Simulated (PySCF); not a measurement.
# BrClGaH: NMR shifts at several levels of theory

How much do the NMR shifts of BrClGaH (`[Cl][GaH][Br]`) depend on the level of theory, and what does each level cost?

The runs use PySCF 2.14.0, with density-fitted response routines of our own; the level of theory stands in each step. All values are computed, except where a source is named. Atoms are numbered from 0 throughout.

1 further run of the same task is left out (for a known fault of the program). Runs told in other sessions of the task aren't counted.

## Step 1: The molecule as given

4 atoms, charge 0, multiplicity 1; geometry from: GFN2-xTB. The atoms were then displaced at random by about 0.01 Å, so the start is not that level's minimum.

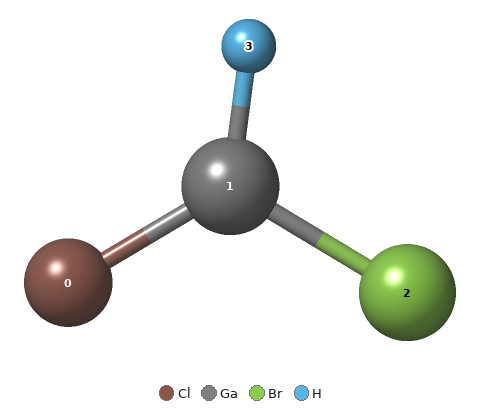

The starting geometry (chlorine brown, gallium grey, bromine green, hydrogen blue), atoms numbered; sticks join atoms by distance.

## Step 2: Relaxing the molecule at PBE0-D3(BJ)/def2-SVP

What the job is given:

```
{"job": {"xc": "PBE0", "basis": "def2-SVP", "d3": "d3bj", "grid": 1, "shake": 0.01, "kind": "geom"}, "charge": 0, "multiplicity": 1}
Cl    -1.648580    -1.246120    -0.014130
Ga    -0.113540     0.145820    -0.008590
Br     2.017530    -0.618710    -0.001590
H     -0.217410     1.693640    -0.008700
```

Command:

```sh
$ OMP_NUM_THREADS=1 python probes_run.py task.json out
```

One launch serves the whole session: the jobs run in the order shown.

Log:

```text
step   0  E = -4958.51371026  max force = 0.019554
step   1  E = -4958.51593481  max force = 0.008891
step   2  E = -4958.51616136  max force = 0.004386
step   3  E = -4958.51604075  max force = 0.003479
step   4  E = -4958.51620573  max force = 0.001896
step   5  E = -4958.51624016  max force = 0.000298
step   6  E = -4958.51624521  max force = 0.000107
optimisation converged
```

It took 20 s on 1 thread of Arm Neoverse V2, shared host; peak memory 0.36 GiB.

Along the way: (the energy doesn't fall at every step)

```csv
step,energy from step 0 (eV),largest force component (eV/Å)
0,0.0000,1.0055
1,-0.0605,0.4572
2,-0.0667,0.2255
3,-0.0634,0.1789
4,-0.0679,0.0975
5,-0.0688,0.0153
6,-0.0690,0.0055
```

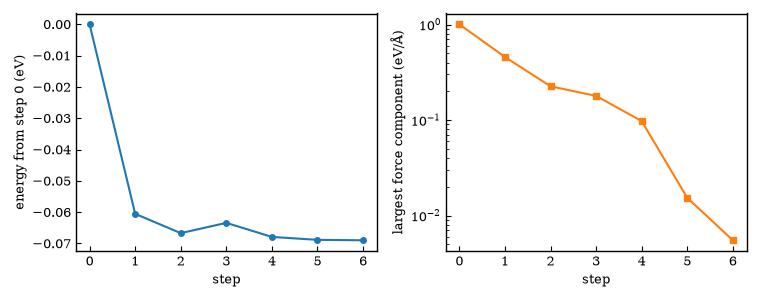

Energy and force, step by step.

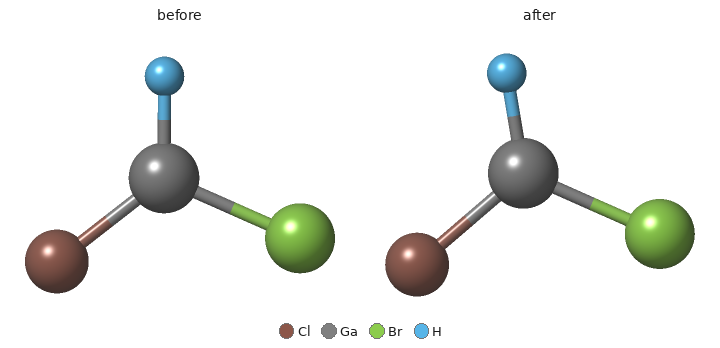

The geometry before (left) and after (right).

Distances of close pairs at the start and the end, largest changes first:

```csv
bond,before (Å),after (Å),change (Å)
Cl0–Ga1,2.072,2.136,+0.063
Ga1–Br2,2.264,2.272,+0.008
Ga1–H3,1.551,1.548,-0.003
```

The end geometry stands in the next job.

```csv
at the end point,value
point group (found at 0.08 Å tolerance),Cs
"rotational constants (GHz, main isotopes)","8.546, 1.368, 1.180"
dipole moment (D),1.57
```

## Step 3: Nuclear shieldings: PBE0/pcSseg-2

What the job is given:

```
{"job": {"kind": "nmr", "xc": "PBE0", "basis": "pcSseg-2", "pop": false}, "charge": 0, "multiplicity": 1}
Cl    -1.563330    -1.340613     0.004015
Ga    -0.051685     0.167976     0.002815
Br     2.085641    -0.601406    -0.000341
H     -0.412449     1.673223     0.006005
```

With the program's defaults for keys left out, this is: GIAO PBE0/pcSseg-2 NMR shielding, non-relativistic, gas phase.

Log:

```text
coarse grid: 23536 points
cycle   1  E = -4959.2111876412  dE = -1.631e+00  |g| = 1.475e+00  |ddm| = 1.773e+00
cycle   2  E = -4959.0860914228  dE =  1.251e-01  |g| = 1.733e+00  |ddm| = 1.024e+00
cycle   3  E = -4959.3167334194  dE = -2.306e-01  |g| = 3.115e-01  |ddm| = 7.110e-01
cycle   4  E = -4959.3242775692  dE = -7.544e-03  |g| = 6.734e-02  |ddm| = 1.152e-01
cycle   5  E = -4959.3244783385  dE = -2.008e-04  |g| = 9.761e-03  |ddm| = 2.323e-02
cycle   6  E = -4959.3244942334  dE = -1.589e-05  |g| = 2.731e-03  |ddm| = 1.058e-02
cycle   7  E = -4959.3244962660  dE = -2.033e-06  |g| = 4.832e-04  |ddm| = 2.928e-03
final grid: 43488 points
cycle   8  E = -4959.3244702374  dE = -1.096e-07  |g| = 5.681e-04  |ddm| = 1.358e-03
cycle   9  E = -4959.3244702099  dE =  2.752e-08  |g| = 6.960e-04  |ddm| = 1.015e-03
cycle  10  E = -4959.3244703124  dE = -1.025e-07  |g| = 1.021e-04  |ddm| = 5.398e-04
cycle  11  E = -4959.3244703133  dE = -9.404e-10  |g| = 1.351e-05  |ddm| = 3.895e-05
converged SCF energy = -4959.3244703133

GIAO shielding tensors (ppm)
atom      isotropic    diamagn.    paramagn.     s11        s22        s33       span
  0 Cl     809.168    1147.808    -338.641    582.638    893.089    951.775    369.137
  1 Ga    1309.271    2637.838   -1328.567   1202.462   1299.796   1425.555    223.093
  2 Br    2408.119    3124.194    -716.074   1934.267   2513.860   2776.232    841.965
  3 H       24.816      26.432      -1.615     17.716     19.245     37.487     19.771
```

Wall time 13 s (1 thread of Arm Neoverse V2, shared host); peak memory 0.98 GiB.

Shifts follow as δ = σ(reference) − σ, with reference shieldings (ppm) from runs at the same level and on the same kind of geometry: ¹H TMS 31.25, ⁷¹Ga GaH4- 1718, ³⁵Cl HCl 941, ⁷⁹Br HBr 2592. The references are single molecules in the gas phase. Shifts against hydride references such as AlH4− lie on their own scale.

```csv
atoms,environment,σ (ppm),δ (ppm)
H3,"hydrogen on a Ga bonded to Br, Cl",24.82,6.43
Cl0,chlorine bonded to Ga,809,132
Ga1,"Ga bonded to Br, Cl, H",1309,408
Br2,bromine bonded to Ga,2408,184
```

## Step 4: Shielding tensors: mPW1PW91/pcSseg-2

What the job is given:

```
{"job": {"kind": "nmr", "xc": "mPW1PW91", "basis": "pcSseg-2", "pop": false}, "charge": 0, "multiplicity": 1}
Cl    -1.563330    -1.340613     0.004015
Ga    -0.051685     0.167976     0.002815
Br     2.085641    -0.601406    -0.000341
H     -0.412449     1.673223     0.006005
```

Method: GIAO mPW1PW91/pcSseg-2 NMR shielding, non-relativistic, gas phase.

Log:

```text
coarse grid: 23536 points
cycle   1  E = -4960.2868258573  dE = -1.625e+00  |g| = 1.455e+00  |ddm| = 1.772e+00
cycle   2  E = -4960.1620462990  dE =  1.248e-01  |g| = 1.714e+00  |ddm| = 1.028e+00
cycle   3  E = -4960.3908037715  dE = -2.288e-01  |g| = 3.098e-01  |ddm| = 7.133e-01
cycle   4  E = -4960.3982921401  dE = -7.488e-03  |g| = 6.660e-02  |ddm| = 1.143e-01
cycle   5  E = -4960.3984857373  dE = -1.936e-04  |g| = 9.753e-03  |ddm| = 2.291e-02
cycle   6  E = -4960.3985015349  dE = -1.580e-05  |g| = 2.721e-03  |ddm| = 1.053e-02
cycle   7  E = -4960.3985035319  dE = -1.997e-06  |g| = 4.721e-04  |ddm| = 2.902e-03
final grid: 43488 points
cycle   8  E = -4960.3984645779  dE = -1.149e-07  |g| = 5.397e-04  |ddm| = 1.357e-03
cycle   9  E = -4960.3984645539  dE =  2.407e-08  |g| = 6.587e-04  |ddm| = 9.670e-04
cycle  10  E = -4960.3984646461  dE = -9.224e-08  |g| = 9.745e-05  |ddm| = 5.136e-04
cycle  11  E = -4960.3984646470  dE = -8.486e-10  |g| = 1.415e-05  |ddm| = 3.750e-05
converged SCF energy = -4960.3984646470

GIAO shielding tensors (ppm)
atom      isotropic    diamagn.    paramagn.     s11        s22        s33       span
  0 Cl     807.619    1148.042    -340.423    579.828    890.645    952.383    372.555
  1 Ga    1304.444    2638.161   -1333.717   1198.173   1294.714   1420.444    222.271
  2 Br    2403.362    3124.394    -721.032   1926.640   2506.785   2776.662    850.022
  3 H       24.866      26.477      -1.612     17.774     19.294     37.529     19.756
```

Run time: 13 s. Hardware: 1 thread of Arm Neoverse V2, shared host; peak memory 0.85 GiB.

Key values: δ Cl0 130, Ga1 406, Br2 180, H3 6.43 ppm.

## Step 5: Nuclear shieldings: WP04/pcSseg-2

What the job is given:

```
{"job": {"kind": "nmr", "xc": "WP04", "basis": "pcSseg-2", "pop": false}, "charge": 0, "multiplicity": 1}
Cl    -1.563330    -1.340613     0.004015
Ga    -0.051685     0.167976     0.002815
Br     2.085641    -0.601406    -0.000341
H     -0.412449     1.673223     0.006005
```

With the program's defaults for keys left out, this is: GIAO WP04/pcSseg-2 NMR shielding, non-relativistic, gas phase.

Log:

```text
coarse grid: 23536 points
cycle   1  E = -4987.5176604720  dE = -1.571e+00  |g| = 8.044e-01  |ddm| = 1.799e+00
cycle   2  E = -4987.3837117764  dE =  1.339e-01  |g| = 1.026e+00  |ddm| = 1.238e+00
cycle   3  E = -4987.5881729945  dE = -2.045e-01  |g| = 2.661e-01  |ddm| = 8.757e-01
cycle   4  E = -4987.5967364646  dE = -8.563e-03  |g| = 8.268e-02  |ddm| = 1.286e-01
cycle   5  E = -4987.5976204226  dE = -8.840e-04  |g| = 1.459e-02  |ddm| = 5.489e-02
cycle   6  E = -4987.5976436559  dE = -2.323e-05  |g| = 3.524e-03  |ddm| = 9.033e-03
cycle   7  E = -4987.5976451773  dE = -1.521e-06  |g| = 1.256e-03  |ddm| = 2.838e-03
final grid: 43488 points
cycle   8  E = -4987.5976139327  dE =  9.072e-08  |g| = 1.749e-03  |ddm| = 2.827e-03
cycle   9  E = -4987.5976130400  dE =  8.927e-07  |g| = 2.834e-03  |ddm| = 3.254e-03
cycle  10  E = -4987.5976146082  dE = -1.568e-06  |g| = 4.252e-04  |ddm| = 1.878e-03
cycle  11  E = -4987.5976146215  dE = -1.330e-08  |g| = 3.114e-05  |ddm| = 1.597e-04
cycle  12  E = -4987.5976146216  dE = -1.519e-10  |g| = 6.714e-06  |ddm| = 2.554e-05
converged SCF energy = -4987.5976146216

GIAO shielding tensors (ppm)
atom      isotropic    diamagn.    paramagn.     s11        s22        s33       span
  0 Cl     803.269    1152.219    -348.950    582.142    849.510    978.155    396.013
  1 Ga    1329.774    2643.728   -1313.954   1216.305   1321.003   1452.016    235.710
  2 Br    2365.278    3131.768    -766.490   1893.626   2391.036   2811.173    917.547
  3 H       25.758      27.232      -1.474     18.718     20.279     38.277     19.559
```

It took 13 s on 1 thread of Arm Neoverse V2, shared host; peak memory 0.98 GiB.

Key values: δ Cl0 97, Ga1 337, Br2 104, H3 5.85 ppm.

## Step 6: NMR shieldings: B97-2/pcSseg-2

What the job is given:

```
{"job": {"kind": "nmr", "xc": "B97-2", "basis": "pcSseg-2", "pop": false}, "charge": 0, "multiplicity": 1}
Cl    -1.563330    -1.340613     0.004015
Ga    -0.051685     0.167976     0.002815
Br     2.085641    -0.601406    -0.000341
H     -0.412449     1.673223     0.006005
```

Level: GIAO B97-2/pcSseg-2 NMR shielding, non-relativistic, gas phase.

Log:

```text
coarse grid: 23536 points
cycle   1  E = -4961.1464299136  dE = -1.634e+00  |g| = 1.284e+00  |ddm| = 1.767e+00
cycle   2  E = -4961.0295375662  dE =  1.169e-01  |g| = 1.515e+00  |ddm| = 1.011e+00
cycle   3  E = -4961.2302161397  dE = -2.007e-01  |g| = 3.108e-01  |ddm| = 7.170e-01
cycle   4  E = -4961.2385009656  dE = -8.285e-03  |g| = 6.236e-02  |ddm| = 1.196e-01
cycle   5  E = -4961.2386670394  dE = -1.661e-04  |g| = 9.726e-03  |ddm| = 2.182e-02
cycle   6  E = -4961.2386824543  dE = -1.541e-05  |g| = 2.989e-03  |ddm| = 1.069e-02
cycle   7  E = -4961.2386848295  dE = -2.375e-06  |g| = 4.288e-04  |ddm| = 3.150e-03
final grid: 43488 points
cycle   8  E = -4961.2386419041  dE = -1.276e-07  |g| = 4.969e-04  |ddm| = 1.315e-03
cycle   9  E = -4961.2386418748  dE =  2.927e-08  |g| = 6.574e-04  |ddm| = 9.107e-04
cycle  10  E = -4961.2386419643  dE = -8.949e-08  |g| = 9.495e-05  |ddm| = 4.867e-04
cycle  11  E = -4961.2386419652  dE = -8.777e-10  |g| = 1.603e-05  |ddm| = 4.084e-05
converged SCF energy = -4961.2386419652

GIAO shielding tensors (ppm)
atom      isotropic    diamagn.    paramagn.     s11        s22        s33       span
  0 Cl     812.727    1148.403    -335.676    591.265    888.701    958.216    366.950
  1 Ga    1319.991    2638.874   -1318.883   1210.132   1312.446   1437.396    227.264
  2 Br    2403.777    3125.561    -721.783   1933.938   2495.114   2782.279    848.341
  3 H       24.990      26.586      -1.596     17.906     19.444     37.621     19.715
```

Run time: 13 s. Hardware: 1 thread of Arm Neoverse V2, shared host; peak memory 0.85 GiB.

This run: δ Cl0 124, Ga1 393, Br2 169, H3 6.37 ppm.

(Continued in part 2 of 2.)
